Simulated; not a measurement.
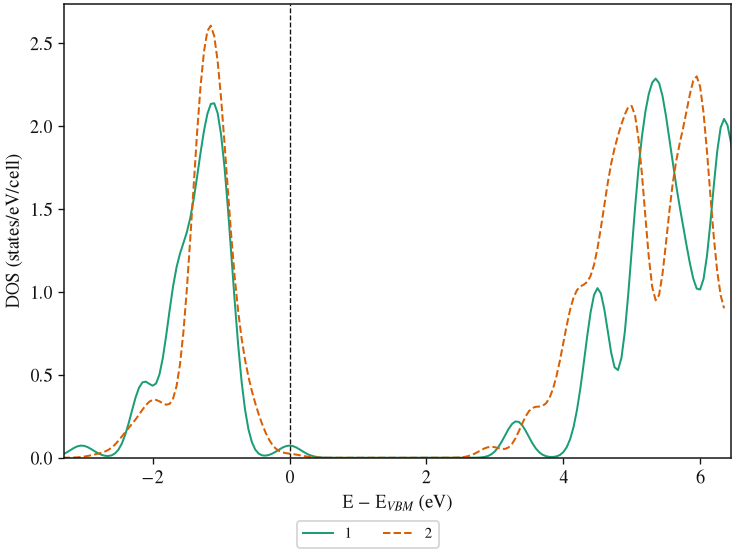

Total densities of states of RbH, space group Pm-3m, 2 atoms in the cell, CsCl type, by two methods on the same cell. The curves are built from the levels of the k mesh with Gaussians 0.4 eV wide, which also blur the band edges. Each is counted from its own valence-band top.

Question: Which curve is which? The methods: HSE06, r2SCAN.

Answer: 1 is HSE06; 2 is r2SCAN. HSE06 gives a gap of 3.32 eV and r2SCAN gives a gap of 2.94 eV.

The meshes differ, so part of the difference in shape comes from the coarser one.

Settings. HSE06: DFT, HSE06, plane waves, PAW, no spin polarisation, 4×4×4 k mesh, 420 eV cutoff. r2SCAN: DFT, r2SCAN, plane waves, PAW, no spin polarisation, 6×6×6 k mesh, 500 eV cutoff.

Wall times with 2 atoms in the input: r2SCAN single point, 0.8 s; HSE06 single point, 3.3 s. They ran on 4 threads of Arm Neoverse V1. This isn't a like-for-like benchmark. The hosts were shared, and the program was a development build.
